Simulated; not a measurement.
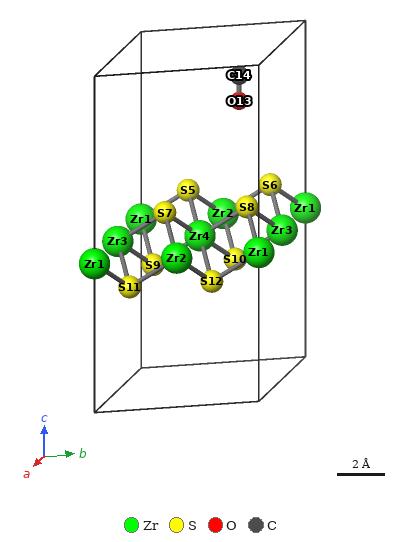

*The structure (ball-and-stick view of the cell of the calculation, with the vacuum cut short, seen slightly off an axis; atoms are numbered from 1 in the order of the input).*

Near neighbours in the crystal (not all of them lie inside the picture): Zr has 6 S at 2.56 Å; S has 3 Zr at 2.56 Å; O has 1 C at 1.15 Å; C has 1 O at 1.15 Å.

# Zr₄CS₈O: single-point calculation

System: Zr₄CS₈O (slab, 14 atoms in the cell).
Method: DFT, PBE, dispersion d3bj, plane waves, PAW, PAW set soft_1.

The run did not end well. Figures and captions count atoms from 1; the log counts them from 0 in places.

What the program printed:
```
Engine: dft, aarch64-unknown-linux-gnu
Pseudopotentials: kind: paw
Pseudopotential: Zr, paw, valence charge 12, recommended cutoff 420 eV (normal), [file]
Pseudopotential: S, paw, valence charge 6, recommended cutoff 420 eV (normal), [file]
Pseudopotential: O, paw, valence charge 6, recommended cutoff 420 eV (normal), [file]
Pseudopotential: C, paw, valence charge 4, recommended cutoff 420 eV (normal), [file]
Functional definition: PBE
  parameter kappa = 0.804
  parameter beta = 0.06672455060314922
  exchange = pbe_x(kappa = kappa, mu = beta*pi^2/3)
  correlation = pbe_c(beta = beta)
Crystal: 14 atoms, lattice volume = 1017.996 Å³
Basis set: ecut = 420 eV, 19825 PW (Γ), exchange–correlation on 100×100×300 points (8 copies of the dense FFT grid, shifted against one another)
Bands: 67, of which v1, the nominal top of the filled ones, is band 53 counted from 1 (52 counted from 0)
Symmetry: 1 space group operations
Space group: P1 (ITA 1), of the structure as read, at distance tolerance 1.0e-4 Å
k-points: 20 of 36 (time reversal used)
Non-local potential: Zr, projectors of the file, l = 0: 3, l = 1: 2, l = 2: 2, l = 3: 1
Non-local potential: S, projectors of the file, l = 0: 2, l = 1: 2, l = 2: 1
Non-local potential: O, projectors of the file, l = 0: 2, l = 1: 2, l = 2: 1
Non-local potential: C, projectors of the file, l = 0: 2, l = 1: 2, l = 2: 1
PAW form: soft (Blöchl's): semilocal exchange-correlation on the pseudo side does not see the compensation charge
PAW one-centre angular grid: Zr, 590 points (default); XC on 64 Gauss nodes
PAW one-centre angular grid: S, 110 points (default); XC on 64 Gauss nodes
PAW one-centre angular grid: O, 110 points (default); XC on 64 Gauss nodes
PAW one-centre angular grid: C, 110 points (default); XC on 64 Gauss nodes
Initial wavefunctions: pseudopotential atomic-orbital guess
Functional: x = pbe(κ = 0.804, μ = 0.2195149727645171), c = pbe(β = 0.06672455060314922)
iter 1 solved again at ethr=1.28e-2 eV; its pass at ethr=1.00e-1 eV (dr2=1.35e1 eV) is discarded
SCF iter   1: F=—  HF=-24794.287325 eV  |F-HF|=—  |Δ(HF+E_count)|=         —  Δρ=3.21e-2  dr2=1.36e1  ethr=1.28e-2  p=-0.000 e·Å  D=-1.18e-8 V/Å  ΔV_dip=0.00 eV  dr2_dipole=1.52e-3  V_vac-E_F(+/−)=7.16/7.16 eV  ⟨swp⟩=2.5  Hψ=6521  notcnv=0
efield: sawtooth ramp at fractional position 0.8441 (placed from the atoms, in the widest stretch of the axis that holds none; the zero of the levels goes with the place), width 0.0400; the density the first Hamiltonian is built on has a dipole p = -0.000 e·Å; the dipole correction subtracts the counter field D = -1.18e-8 V/Å, which shifts the + side's vacuum level by +0.00 eV against the − side's; the planar-averaged density in the ramp window peaks in size at 7.3e-8 e/Å³
preconditioner: auto → Resta (q_TF=auto, 1.871 Å⁻¹)  ε∞=2.4  [insulator: Δε(μ)=1.992 eV  Ē_g=8.255 eV  σ=0.050 eV  W_gap=1.00  n_scr=108 (ndim 8)  ℏωp=9.9 eV  f_vac=0.645  D(μ)=0.00/eV (n_scr^D=0)  ε∞_Penn≈2.4  vacuum switching on, ρ_ref=4.9e-3 e/Å³]
SCF iter   2: F=—  HF=-24792.774417 eV  |F-HF|=—  |Δ(HF+E_count)|=    1.51e0  Δρ=2.25e-2  dr2=7.31e0  ethr=1.28e-2  p=-0.110 e·Å  D=-1.96e-2 V/Å  ΔV_dip=0.43 eV  dr2_dipole=3.39e-4  V_vac-E_F(+/−)=5.10/4.67 eV  ⟨swp⟩=4.8  Hψ=4079  notcnv=0
iter 3 solved again at ethr=2.29e-4 eV; its pass at ethr=6.90e-3 eV (dr2=2.43e-1 eV) is discarded
SCF iter   3: F=—  HF=-24790.354989 eV  |F-HF|=—  |Δ(HF+E_count)|=    2.42e0  Δρ=3.49e-3  dr2=3.14e-1  ethr=2.29e-4  p=-0.032 e·Å  D=-5.73e-3 V/Å  ΔV_dip=0.13 eV  dr2_dipole=2.15e-3  V_vac-E_F(+/−)=6.17/6.05 eV  ⟨swp⟩=4.1  Hψ=6236  notcnv=0
eigensolver tolerance schedule calibrated: the retry pair's looser diagonalisation under-reported the residual by θ = 0.23 (0.15/decade); ethr = c·dr2/N_el runs at the constant in force after the calibration composes with the one it found (an armed cap, an earlier calibration), c = 4.3e-2
SCF iter   4: F=—  HF=-24790.268045 eV  |F-HF|=—  |Δ(HF+E_count)|=   8.69e-2  Δρ=8.30e-4  dr2=9.02e-3  ethr=1.26e-4  p=-0.014 e·Å  D=-2.53e-3 V/Å  ΔV_dip=0.06 eV  dr2_dipole=7.64e-4  V_vac-E_F(+/−)=5.92/5.86 eV  ⟨swp⟩=4.0  Hψ=3017  notcnv=0
SCF iter   5: F=—  HF=-24790.266054 eV  |F-HF|=—  |Δ(HF+E_count)|=   1.99e-3  Δρ=1.15e-4  dr2=3.13e-4  ethr=3.63e-6  p=-0.030 e·Å  D=-5.36e-3 V/Å  ΔV_dip=0.12 eV  dr2_dipole=3.84e-6  V_vac-E_F(+/−)=5.98/5.86 eV  ⟨swp⟩=3.0  Hψ=3087  notcnv=0
SCF iter   6: F=—  HF=-24790.265985 eV  |F-HF|=—  |Δ(HF+E_count)|=   6.84e-5  Δρ=4.07e-5  dr2=2.22e-5  ethr=1.26e-7  p=-0.030 e·Å  D=-5.42e-3 V/Å  ΔV_dip=0.12 eV  dr2_dipole=1.65e-8  V_vac-E_F(+/−)=5.97/5.85 eV  ⟨swp⟩=4.0  Hψ=3296  notcnv=0
SCF iter   7: F=—  HF=-24790.265979 eV  |F-HF|=—  |Δ(HF+E_count)|=   6.25e-6  Δρ=1.25e-5  dr2=2.05e-6  ethr=8.95e-9  p=-0.030 e·Å  D=-5.39e-3 V/Å  ΔV_dip=0.12 eV  dr2_dipole=6.91e-8  V_vac-E_F(+/−)=5.97/5.85 eV  ⟨swp⟩=4.0  Hψ=3245  notcnv=0
```

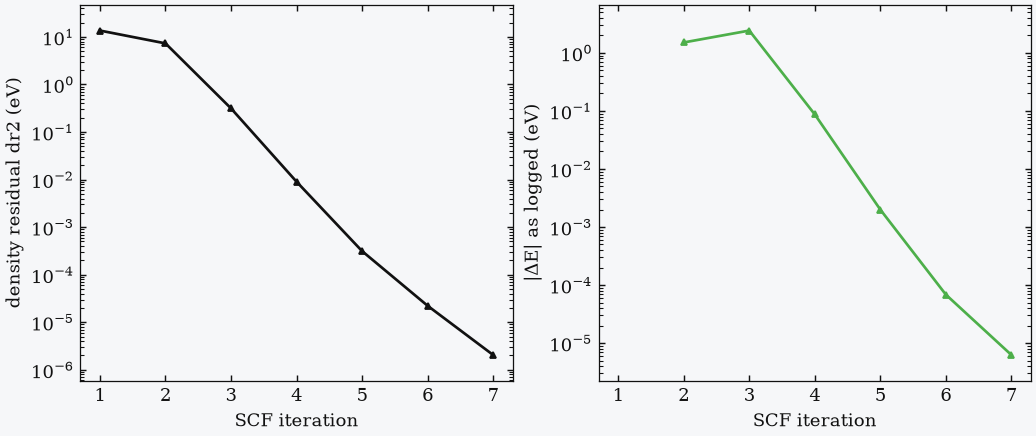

*Convergence of the self-consistent field: density residual dr2 and size of the energy change against the SCF iteration.*

The run ended after 7 iterations.

```
Error: SIGTERM received: cancelled by the caller after 7 completed SCF iterations
```

This output came from the following input.

The input:
```yaml
crystal:
  lattice:
    - [7.2984887058, 0.0, 0.0]
    - [-3.6492443529, 6.3206766285, 0.0]
    - [0.0, 0.0, 22.0673080065]
  atoms:
    - { symbol: Zr, position: [0.0, 0.0, 0.247363838] }
    - { symbol: Zr, position: [0.0, 0.5, 0.247363838] }
    - { symbol: Zr, position: [0.5, 0.0, 0.247363838] }
    - { symbol: Zr, position: [0.5, 0.5, 0.247363838] }
    - { symbol: S, position: [0.1666666667, 0.3333333333, 0.3134640621] }
    - { symbol: S, position: [0.1666666667, 0.8333333333, 0.3134640621] }
    - { symbol: S, position: [0.6666666667, 0.3333333333, 0.3134640621] }
    - { symbol: S, position: [0.6666666667, 0.8333333333, 0.3134640621] }
    - { symbol: S, position: [0.3333333333, 0.1666666667, 0.181263614] }
    - { symbol: S, position: [0.3333333333, 0.6666666667, 0.181263614] }
    - { symbol: S, position: [0.8333333333, 0.1666666667, 0.181263614] }
    - { symbol: S, position: [0.8333333333, 0.6666666667, 0.181263614] }
    - { symbol: O, position: [0.25, 0.6666666667, 0.494727676] }
    - { symbol: C, position: [0.25, 0.6666666667, 0.5468409651] }
basis:
  ecutwfc: 420
kpoints:
  mp_grid: { grid: [6, 6, 1] }
hamiltonian:
  xc: pbe
  pseudopotentials: { kind: paw, paw: { folder: soft_1 } }
  dispersion: d3bj
scf:
  occupations: { method: gaussian, width: 0.05 }
  algorithm: direct_min
output:
  forces: true
  eigenvalues: true
efield:
  axis: 3
  dipole_correction: true
  ramp_width: 0.04
```

Launch command:
```bash
dft run input.yaml --threads 1 --pin off --max-ram 3072MiB --backend cpu --events-out ev --progress --plain --runs-dir out
```

What the run reported:

```csv
quantity,value
outcome,stopped at the time limit
hardware,"1 thread of Arm Neoverse V2, 24 GiB of memory available, shared host"
wall time,6.7 min
peak memory,2.5 GiB
```

Diagnosis:

Settings chosen away from the usual ones: scf.algorithm set to direct_min. The run was cut off by its time limit, so the output is incomplete.
